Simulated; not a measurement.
# Molecular dynamics, with input and output: C₃H₁₂Si₃ (part 1 of 3)

System: C₃H₁₂Si₃, SMILES C[SiH]1CC1([SiH3])[SiH3].
Method: RKS B3LYP/STO-3G.

It belongs to a series of runs on one base structure; here: dynamics from the start.

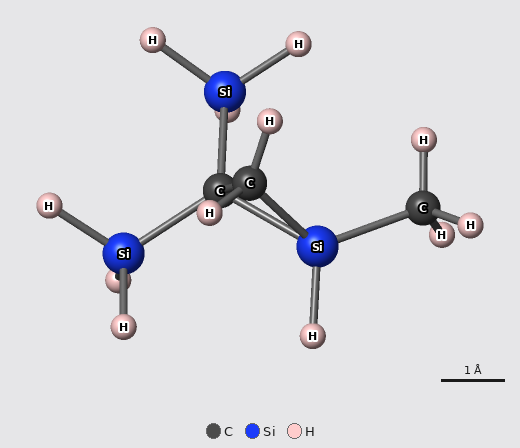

**Figure 1.** The starting structure (ball-and-stick view, seen at a tilt). Bond lengths as drawn: C–C 1.59 Å, C–H 1.10 Å, C–Si 1.83 to 1.87 Å and H–Si 1.44 to 1.45 Å.

### Key numbers

| quantity | value |
| --- | --- |
| outcome | finished |
| mean temperature over the second half | 159 K |
| trajectory | 166 steps, 166 fs |
| ensemble | nve |
| temperature in the input | 300.0 K |
| time step | 1.0 fs |
| potential energy (last step) | −26627.4271 eV |
| mean-field energy (last step) | −26627.4271 eV |
| largest force (length of the vector) (last step) | 1.738 eV/Å |
| hardware | 1 thread of Arm Neoverse V1, 24 GiB of memory available, shared host |
| wall time | 11 min |
| peak memory | 0.12 GiB |

So short a trajectory is not equilibrated.

### The input
```yaml
crystal:
  periodic: [false, false, false]
  atoms:
    - { symbol: C, position_ang: [2.084215, 0.80966, 1.417208] }
    - { symbol: Si, position_ang: [1.294788, 0.359856, -0.221398] }
    - { symbol: C, position_ang: [0.603418, -1.314538, -0.507976] }
    - { symbol: C, position_ang: [-0.478418, -0.156867, -0.355748] }
    - { symbol: Si, position_ang: [-1.40813, 0.278171, -1.920578] }
    - { symbol: Si, position_ang: [-1.551536, -0.249497, 1.173424] }
    - { symbol: H, position_ang: [1.612159, 0.272553, 2.248988] }
    - { symbol: H, position_ang: [1.998453, 1.885511, 1.619741] }
    - { symbol: H, position_ang: [3.152864, 0.556974, 1.4191] }
    - { symbol: H, position_ang: [1.879394, 1.038457, -1.35415] }
    - { symbol: H, position_ang: [0.625279, -2.062913, 0.291773] }
    - { symbol: H, position_ang: [0.681644, -1.787887, -1.4929] }
    - { symbol: H, position_ang: [-2.003259, 1.591148, -1.809176] }
    - { symbol: H, position_ang: [-0.515196, 0.280203, -3.057259] }
    - { symbol: H, position_ang: [-2.468843, -0.669653, -2.181886] }
    - { symbol: H, position_ang: [-0.780342, -0.676872, 2.318769] }
    - { symbol: H, position_ang: [-2.125741, 1.043336, 1.472275] }
    - { symbol: H, position_ang: [-2.63815, -1.186341, 0.991593] }
basis:
  gaussian: { orbitals: STO-3G }
hamiltonian:
  xc: b3lyp
md:
  timestep: 1.0
  n_steps: 166
  ensemble: nve
  temperature: 300.0
  initial_velocities: maxwell_boltzmann
  seed: 64605
scf:
  lower_state_search: "off"
```

Command:
```bash
dft run input.yaml --threads 1 --pin off --max-ram 2048MiB --backend cpu --events-out ev --progress --plain --runs-dir out
```

### Output
```
Engine: dft, aarch64-unknown-linux-gnu
Functional definition: B3LYP
  parameter a0 = 0.2
  parameter ax = 0.72
  parameter ac = 0.81
  exchange = (1 - a0 - ax)*slater_x + ax*b88_x + a0*exact_x
  correlation = (1 - ac)*vwn_rpa_c + ac*lyp_c
these checks for a lower state are left out or cut short: stability, starts, cluster_reference, orbital_swaps, neighbouring_geometries, increment
739 factors; integrals over basis functions are off by at most 1.5e-5 eV
mean field evaluation 1: about -26625.5988 eV, gradient 2.6e1 eV
mean field evaluation 2: about -26625.8985 eV, gradient 2.5e1 eV
mean field evaluation 4: about -26627.8220 eV, gradient 7.1e-1 eV
mean field evaluation 8: about -26627.7354 eV, gradient 2.2e-2 eV
mean field -26627.73544535 eV, -978.5512286893 hartree, gradient 6.4e-6 eV, S^2 0.000000; 0 other end points of the search recorded, 0 dependent functions left out
the calculation of the forces begins
reference -26627.73568728 eV, -978.5512375800 hartree; 36, 36 occupied and 18, 18 virtual orbitals, 739 factors
md step     0: t =     0.00 fs  T =   300.0 K  F+E_penalty+E_count = -26627.73544535 eV  E_kin = 0.620448 eV  conserved = -26627.11499736 eV  (12 SCF iters)
these checks for a lower state are left out or cut short: stability, starts, cluster_reference, orbital_swaps, neighbouring_geometries, increment
739 factors; integrals over basis functions are off by at most 1.6e-5 eV
mean field evaluation 16: about -26627.7515 eV, gradient 4.9e-3 eV
mean field -26627.66177727 eV, -978.5485214373 hartree, gradient 2.6e-6 eV, S^2 0.000000; 0 other end points of the search recorded, 0 dependent functions left out
the calculation of the forces begins
reference -26627.66201930 eV, -978.5485303317 hartree; 36, 36 occupied and 18, 18 virtual orbitals, 739 factors
md step     1: t =     1.00 fs  T =   267.6 K  F+E_penalty+E_count = -26627.66177727 eV  E_kin = 0.553431 eV  conserved = -26627.10834654 eV  (18 SCF iters)
[... from here on the SCF iterations and repeated set-up lines of each step are left out, up to the last step ...]
md step     2: t =     2.00 fs  T =   207.5 K  F+E_penalty+E_count = -26627.52849058 eV  E_kin = 0.429094 eV  conserved = -26627.09939648 eV  (18 SCF iters)
md step     3: t =     3.00 fs  T =   178.0 K  F+E_penalty+E_count = -26627.46688728 eV  E_kin = 0.368170 eV  conserved = -26627.09871695 eV  (18 SCF iters)
md step     4: t =     4.00 fs  T =   185.7 K  F+E_penalty+E_count = -26627.48940016 eV  E_kin = 0.384002 eV  conserved = -26627.10539861 eV  (18 SCF iters)
md step     5: t =     5.00 fs  T =   187.0 K  F+E_penalty+E_count = -26627.49780898 eV  E_kin = 0.386837 eV  conserved = -26627.11097174 eV  (18 SCF iters)
md step     6: t =     6.00 fs  T =   147.8 K  F+E_penalty+E_count = -26627.41329747 eV  E_kin = 0.305699 eV  conserved = -26627.10759895 eV  (18 SCF iters)
md step     7: t =     7.00 fs  T =    95.5 K  F+E_penalty+E_count = -26627.29454583 eV  E_kin = 0.197523 eV  conserved = -26627.09702252 eV  (18 SCF iters)
md step     8: t =     8.00 fs  T =    94.1 K  F+E_penalty+E_count = -26627.29165480 eV  E_kin = 0.194613 eV  conserved = -26627.09704179 eV  (18 SCF iters)
md step     9: t =     9.00 fs  T =   142.6 K  F+E_penalty+E_count = -26627.40326369 eV  E_kin = 0.294975 eV  conserved = -26627.10828848 eV  (18 SCF iters)
md step    10: t =    10.00 fs  T =   174.2 K  F+E_penalty+E_count = -26627.47158100 eV  E_kin = 0.360179 eV  conserved = -26627.11140189 eV  (18 SCF iters)
md step    11: t =    11.00 fs  T =   164.1 K  F+E_penalty+E_count = -26627.44364668 eV  E_kin = 0.339300 eV  conserved = -26627.10434621 eV  (18 SCF iters)
md step    12: t =    12.00 fs  T =   153.5 K  F+E_penalty+E_count = -26627.41627502 eV  E_kin = 0.317425 eV  conserved = -26627.09884999 eV  (18 SCF iters)
md step    13: t =    13.00 fs  T =   178.1 K  F+E_penalty+E_count = -26627.46999076 eV  E_kin = 0.368394 eV  conserved = -26627.10159652 eV  (18 SCF iters)
md step    14: t =    14.00 fs  T =   221.3 K  F+E_penalty+E_count = -26627.56594721 eV  E_kin = 0.457631 eV  conserved = -26627.10831650 eV  (18 SCF iters)
md step    15: t =    15.00 fs  T =   237.6 K  F+E_penalty+E_count = -26627.60336605 eV  E_kin = 0.491365 eV  conserved = -26627.11200064 eV  (18 SCF iters)
md step    16: t =    16.00 fs  T =   206.1 K  F+E_penalty+E_count = -26627.53302667 eV  E_kin = 0.426203 eV  conserved = -26627.10682388 eV  (18 SCF iters)
md step    17: t =    17.00 fs  T =   165.0 K  F+E_penalty+E_count = -26627.43892987 eV  E_kin = 0.341227 eV  conserved = -26627.09770281 eV  (18 SCF iters)
md step    18: t =    18.00 fs  T =   167.0 K  F+E_penalty+E_count = -26627.44704513 eV  E_kin = 0.345476 eV  conserved = -26627.10156889 eV  (18 SCF iters)
md step    19: t =    19.00 fs  T =   189.6 K  F+E_penalty+E_count = -26627.50377469 eV  E_kin = 0.392054 eV  conserved = -26627.11172055 eV  (19 SCF iters)
md step    20: t =    20.00 fs  T =   172.0 K  F+E_penalty+E_count = -26627.46607574 eV  E_kin = 0.355737 eV  conserved = -26627.11033868 eV  (19 SCF iters)
md step    21: t =    21.00 fs  T =   118.4 K  F+E_penalty+E_count = -26627.34618495 eV  E_kin = 0.244927 eV  conserved = -26627.10125840 eV  (19 SCF iters)
md step    22: t =    22.00 fs  T =    84.9 K  F+E_penalty+E_count = -26627.27270263 eV  E_kin = 0.175581 eV  conserved = -26627.09712211 eV  (19 SCF iters)
md step    23: t =    23.00 fs  T =   100.6 K  F+E_penalty+E_count = -26627.30906021 eV  E_kin = 0.208116 eV  conserved = -26627.10094443 eV  (19 SCF iters)
md step    24: t =    24.00 fs  T =   141.2 K  F+E_penalty+E_count = -26627.39959060 eV  E_kin = 0.292103 eV  conserved = -26627.10748762 eV  (19 SCF iters)
md step    25: t =    25.00 fs  T =   162.0 K  F+E_penalty+E_count = -26627.44558116 eV  E_kin = 0.335025 eV  conserved = -26627.11055624 eV  (19 SCF iters)
md step    26: t =    26.00 fs  T =   147.0 K  F+E_penalty+E_count = -26627.40868229 eV  E_kin = 0.303989 eV  conserved = -26627.10469303 eV  (19 SCF iters)
md step    27: t =    27.00 fs  T =   136.5 K  F+E_penalty+E_count = -26627.37988666 eV  E_kin = 0.282347 eV  conserved = -26627.09753998 eV  (19 SCF iters)
md step    28: t =    28.00 fs  T =   169.9 K  F+E_penalty+E_count = -26627.45532810 eV  E_kin = 0.351412 eV  conserved = -26627.10391582 eV  (19 SCF iters)
md step    29: t =    29.00 fs  T =   210.3 K  F+E_penalty+E_count = -26627.54740937 eV  E_kin = 0.434874 eV  conserved = -26627.11253509 eV  (19 SCF iters)
md step    30: t =    30.00 fs  T =   204.0 K  F+E_penalty+E_count = -26627.53161143 eV  E_kin = 0.421934 eV  conserved = -26627.10967694 eV  (18 SCF iters)
md step    31: t =    31.00 fs  T =   163.3 K  F+E_penalty+E_count = -26627.44005496 eV  E_kin = 0.337647 eV  conserved = -26627.10240842 eV  (18 SCF iters)
md step    32: t =    32.00 fs  T =   133.6 K  F+E_penalty+E_count = -26627.37655839 eV  E_kin = 0.276251 eV  conserved = -26627.10030757 eV  (18 SCF iters)
md step    33: t =    33.00 fs  T =   131.7 K  F+E_penalty+E_count = -26627.37565531 eV  E_kin = 0.272317 eV  conserved = -26627.10333867 eV  (18 SCF iters)
md step    34: t =    34.00 fs  T =   137.3 K  F+E_penalty+E_count = -26627.39193863 eV  E_kin = 0.284016 eV  conserved = -26627.10792297 eV  (18 SCF iters)
md step    35: t =    35.00 fs  T =   120.1 K  F+E_penalty+E_count = -26627.35757708 eV  E_kin = 0.248363 eV  conserved = -26627.10921435 eV  (18 SCF iters)
md step    36: t =    36.00 fs  T =    78.1 K  F+E_penalty+E_count = -26627.26380124 eV  E_kin = 0.161605 eV  conserved = -26627.10219615 eV  (18 SCF iters)
md step    37: t =    37.00 fs  T =    57.6 K  F+E_penalty+E_count = -26627.21606091 eV  E_kin = 0.119183 eV  conserved = -26627.09687814 eV  (18 SCF iters)
md step    38: t =    38.00 fs  T =    87.1 K  F+E_penalty+E_count = -26627.28466031 eV  E_kin = 0.180079 eV  conserved = -26627.10458180 eV  (18 SCF iters)
md step    39: t =    39.00 fs  T =   122.8 K  F+E_penalty+E_count = -26627.36461067 eV  E_kin = 0.253949 eV  conserved = -26627.11066197 eV  (18 SCF iters)
md step    40: t =    40.00 fs  T =   124.5 K  F+E_penalty+E_count = -26627.36402622 eV  E_kin = 0.257475 eV  conserved = -26627.10655163 eV  (18 SCF iters)
md step    41: t =    41.00 fs  T =   111.8 K  F+E_penalty+E_count = -26627.33247790 eV  E_kin = 0.231166 eV  conserved = -26627.10131176 eV  (19 SCF iters)
md step    42: t =    42.00 fs  T =   118.7 K  F+E_penalty+E_count = -26627.34631713 eV  E_kin = 0.245393 eV  conserved = -26627.10092383 eV  (19 SCF iters)
md step    43: t =    43.00 fs  T =   149.6 K  F+E_penalty+E_count = -26627.41373530 eV  E_kin = 0.309439 eV  conserved = -26627.10429654 eV  (19 SCF iters)
md step    44: t =    44.00 fs  T =   180.2 K  F+E_penalty+E_count = -26627.48202772 eV  E_kin = 0.372696 eV  conserved = -26627.10933201 eV  (19 SCF iters)
md step    45: t =    45.00 fs  T =   177.8 K  F+E_penalty+E_count = -26627.47814298 eV  E_kin = 0.367658 eV  conserved = -26627.11048481 eV  (19 SCF iters)
md step    46: t =    46.00 fs  T =   141.6 K  F+E_penalty+E_count = -26627.39587099 eV  E_kin = 0.292941 eV  conserved = -26627.10292961 eV  (19 SCF iters)
md step    47: t =    47.00 fs  T =   119.2 K  F+E_penalty+E_count = -26627.34519829 eV  E_kin = 0.246453 eV  conserved = -26627.09874491 eV  (19 SCF iters)
md step    48: t =    48.00 fs  T =   133.5 K  F+E_penalty+E_count = -26627.38223924 eV  E_kin = 0.276003 eV  conserved = -26627.10623634 eV  (19 SCF iters)
md step    49: t =    49.00 fs  T =   142.9 K  F+E_penalty+E_count = -26627.40582186 eV  E_kin = 0.295565 eV  conserved = -26627.11025725 eV  (19 SCF iters)
md step    50: t =    50.00 fs  T =   119.1 K  F+E_penalty+E_count = -26627.35204730 eV  E_kin = 0.246353 eV  conserved = -26627.10569380 eV  (19 SCF iters)
md step    51: t =    51.00 fs  T =    86.3 K  F+E_penalty+E_count = -26627.27934917 eV  E_kin = 0.178550 eV  conserved = -26627.10079888 eV  (19 SCF iters)
md step    52: t =    52.00 fs  T =    78.3 K  F+E_penalty+E_count = -26627.26164829 eV  E_kin = 0.162017 eV  conserved = -26627.09963128 eV  (18 SCF iters)
md step    53: t =    53.00 fs  T =   104.0 K  F+E_penalty+E_count = -26627.31779082 eV  E_kin = 0.215175 eV  conserved = -26627.10261612 eV  (18 SCF iters)
md step    54: t =    54.00 fs  T =   141.1 K  F+E_penalty+E_count = -26627.40037562 eV  E_kin = 0.291736 eV  conserved = -26627.10863982 eV  (18 SCF iters)
md step    55: t =    55.00 fs  T =   152.0 K  F+E_penalty+E_count = -26627.42430347 eV  E_kin = 0.314332 eV  conserved = -26627.10997197 eV  (18 SCF iters)
md step    56: t =    56.00 fs  T =   134.6 K  F+E_penalty+E_count = -26627.38039607 eV  E_kin = 0.278324 eV  conserved = -26627.10207255 eV  (18 SCF iters)
md step    57: t =    57.00 fs  T =   135.5 K  F+E_penalty+E_count = -26627.37977049 eV  E_kin = 0.280319 eV  conserved = -26627.09945161 eV  (18 SCF iters)
md step    58: t =    58.00 fs  T =   169.2 K  F+E_penalty+E_count = -26627.45745671 eV  E_kin = 0.350011 eV  conserved = -26627.10744587 eV  (18 SCF iters)
md step    59: t =    59.00 fs  T =   190.0 K  F+E_penalty+E_count = -26627.50362830 eV  E_kin = 0.392896 eV  conserved = -26627.11073209 eV  (18 SCF iters)
md step    60: t =    60.00 fs  T =   171.5 K  F+E_penalty+E_count = -26627.46169084 eV  E_kin = 0.354785 eV  conserved = -26627.10690553 eV  (18 SCF iters)
md step    61: t =    61.00 fs  T =   134.7 K  F+E_penalty+E_count = -26627.38110341 eV  E_kin = 0.278589 eV  conserved = -26627.10251414 eV  (18 SCF iters)
md step    62: t =    62.00 fs  T =   110.7 K  F+E_penalty+E_count = -26627.32943543 eV  E_kin = 0.228859 eV  conserved = -26627.10057610 eV  (18 SCF iters)
md step    63: t =    63.00 fs  T =   112.2 K  F+E_penalty+E_count = -26627.33532988 eV  E_kin = 0.231975 eV  conserved = -26627.10335516 eV  (18 SCF iters)
md step    64: t =    64.00 fs  T =   119.1 K  F+E_penalty+E_count = -26627.35556457 eV  E_kin = 0.246390 eV  conserved = -26627.10917414 eV  (18 SCF iters)
md step    65: t =    65.00 fs  T =    98.5 K  F+E_penalty+E_count = -26627.31193854 eV  E_kin = 0.203796 eV  conserved = -26627.10814241 eV  (18 SCF iters)
md step    66: t =    66.00 fs  T =    62.5 K  F+E_penalty+E_count = -26627.22833503 eV  E_kin = 0.129288 eV  conserved = -26627.09904718 eV  (18 SCF iters)
md step    67: t =    67.00 fs  T =    64.2 K  F+E_penalty+E_count = -26627.23116855 eV  E_kin = 0.132720 eV  conserved = -26627.09844848 eV  (18 SCF iters)
md step    68: t =    68.00 fs  T =   107.6 K  F+E_penalty+E_count = -26627.32954780 eV  E_kin = 0.222613 eV  conserved = -26627.10693502 eV  (18 SCF iters)
md step    69: t =    69.00 fs  T =   142.5 K  F+E_penalty+E_count = -26627.40414423 eV  E_kin = 0.294639 eV  conserved = -26627.10950477 eV  (18 SCF iters)
md step    70: t =    70.00 fs  T =   146.0 K  F+E_penalty+E_count = -26627.40754200 eV  E_kin = 0.301905 eV  conserved = -26627.10563701 eV  (18 SCF iters)
md step    71: t =    71.00 fs  T =   140.7 K  F+E_penalty+E_count = -26627.39225870 eV  E_kin = 0.291052 eV  conserved = -26627.10120670 eV  (18 SCF iters)
md step    72: t =    72.00 fs  T =   157.3 K  F+E_penalty+E_count = -26627.42574269 eV  E_kin = 0.325410 eV  conserved = -26627.10033257 eV  (18 SCF iters)
md step    73: t =    73.00 fs  T =   199.4 K  F+E_penalty+E_count = -26627.51831533 eV  E_kin = 0.412333 eV  conserved = -26627.10598240 eV  (18 SCF iters)
md step    74: t =    74.00 fs  T =   228.4 K  F+E_penalty+E_count = -26627.58528443 eV  E_kin = 0.472329 eV  conserved = -26627.11295544 eV  (18 SCF iters)
md step    75: t =    75.00 fs  T =   204.5 K  F+E_penalty+E_count = -26627.53252872 eV  E_kin = 0.422921 eV  conserved = -26627.10960748 eV  (18 SCF iters)
md step    76: t =    76.00 fs  T =   152.8 K  F+E_penalty+E_count = -26627.41512340 eV  E_kin = 0.315998 eV  conserved = -26627.09912494 eV  (18 SCF iters)
md step    77: t =    77.00 fs  T =   135.0 K  F+E_penalty+E_count = -26627.37908816 eV  E_kin = 0.279279 eV  conserved = -26627.09980928 eV  (18 SCF iters)
md step    78: t =    78.00 fs  T =   149.9 K  F+E_penalty+E_count = -26627.41828088 eV  E_kin = 0.310007 eV  conserved = -26627.10827352 eV  (18 SCF iters)
md step    79: t =    79.00 fs  T =   146.3 K  F+E_penalty+E_count = -26627.41224548 eV  E_kin = 0.302637 eV  conserved = -26627.10960818 eV  (18 SCF iters)
md step    80: t =    80.00 fs  T =   110.1 K  F+E_penalty+E_count = -26627.33212111 eV  E_kin = 0.227682 eV  conserved = -26627.10443943 eV  (18 SCF iters)
md step    81: t =    81.00 fs  T =    74.4 K  F+E_penalty+E_count = -26627.25254924 eV  E_kin = 0.153777 eV  conserved = -26627.09877224 eV  (18 SCF iters)
md step    82: t =    82.00 fs  T =    77.8 K  F+E_penalty+E_count = -26627.25927195 eV  E_kin = 0.160968 eV  conserved = -26627.09830394 eV  (18 SCF iters)
md step    83: t =    83.00 fs  T =   121.3 K  F+E_penalty+E_count = -26627.35636031 eV  E_kin = 0.250799 eV  conserved = -26627.10556144 eV  (18 SCF iters)
md step    84: t =    84.00 fs  T =   157.6 K  F+E_penalty+E_count = -26627.43788095 eV  E_kin = 0.325852 eV  conserved = -26627.11202915 eV  (18 SCF iters)
md step    85: t =    85.00 fs  T =   150.0 K  F+E_penalty+E_count = -26627.41712860 eV  E_kin = 0.310316 eV  conserved = -26627.10681218 eV  (18 SCF iters)
md step    86: t =    86.00 fs  T =   133.2 K  F+E_penalty+E_count = -26627.37310039 eV  E_kin = 0.275464 eV  conserved = -26627.09763626 eV  (18 SCF iters)
md step    87: t =    87.00 fs  T =   159.2 K  F+E_penalty+E_count = -26627.43130439 eV  E_kin = 0.329336 eV  conserved = -26627.10196864 eV  (18 SCF iters)
md step    88: t =    88.00 fs  T =   204.4 K  F+E_penalty+E_count = -26627.53384805 eV  E_kin = 0.422809 eV  conserved = -26627.11103894 eV  (18 SCF iters)
md step    89: t =    89.00 fs  T =   211.3 K  F+E_penalty+E_count = -26627.54793097 eV  E_kin = 0.436990 eV  conserved = -26627.11094074 eV  (18 SCF iters)
```
